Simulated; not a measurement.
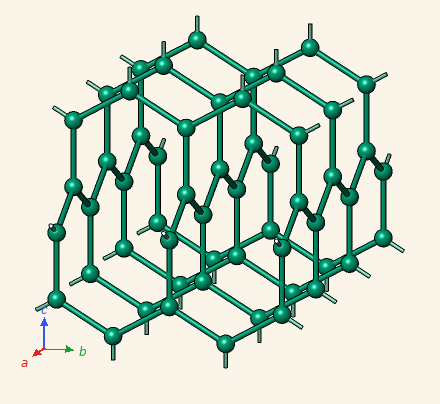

A cut-out of a periodic net derived from a crystal structure. Nodes are coloured by topological kind. Short stubs are edges that leave the cut-out.

> What net is this?

A uninodal 3-connected, three-periodic net. It is the ths net, known from the silicon net of alpha-ThSi2.

> Give point symbol and coordination sequence.

10^3, sequence 3, 6, 12, 24, 38, 56.

Where the net comes from. ThSi2 (space group I4_1/amd, No. 141). Coordinates: the input geometry of an electronic-structure calculation (not necessarily at equilibrium). Bonds are taken as Si–Si below 2.8 Å; Th is left out of the net, as the electropositive filling of the structure. Simplification: prune 0- and 1-connected atoms, fold 2-connected ones into links. Si is a 3-connected node.

Run time: the PBE single point behind this (6 atoms in its input) took 1.2 s of wall time on 8 threads (processor not recorded). The program was a development build.
